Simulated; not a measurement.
# Bands of PbTe along high-symmetry lines

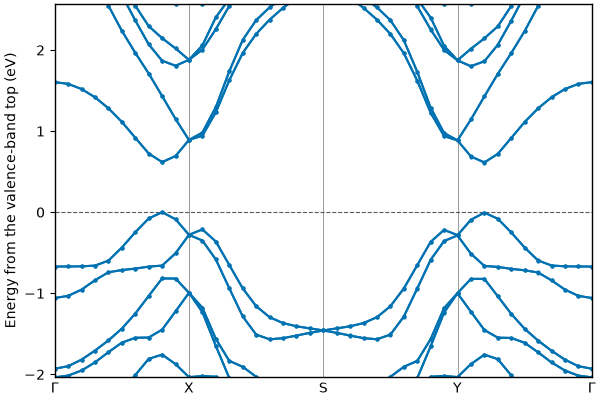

A single layer of PbTe with a square cell, 3.3 Å from its lowest to its highest nuclei; a = 4.652 Å and b = 4.648 Å in the plane. The bands below were taken from a PBE calculation with spin–orbit coupling by the program (a plane-wave cutoff of 420 eV and 6 × 6 × 1 k-points). Dots are the computed points. Zero is the top of the valence band.

Along this path the valence-band top lies between X and Γ (about 20 % of the way from X) and the conduction-band bottom between Y and Γ (about 20 % of the way from Y). The gap is 0.61 eV, only 5 meV less than the smallest vertical one. Another maximum, between Y and Γ (about 20 % of the way from Y), lies only 5 meV lower. Another minimum, between X and Γ (about 20 % of the way from X), lies only 5 meV higher. Gaps from PBE tend to fall short of measured ones, often by a third or more.

```
point  highest filled (eV)  lowest empty (eV)  difference (eV)
    Γ                −0.67               1.60             2.27
    X                −0.28               0.89             1.17
    S                −1.46               2.79             4.25
    Y                −0.28               0.89             1.17
```

Some of these levels lie outside the frame of the plot.

Measured cost: 25 s on 1 × NVIDIA H100 80GB HBM3 (shared by up to 6 runs) with 3 threads of AMD EPYC 7R13 (Zen 3), shared host (SCF and bands, PBE, spin-orbit, TePb, 4 atoms, k-mesh 6×6×1, cutoff 420 eV).
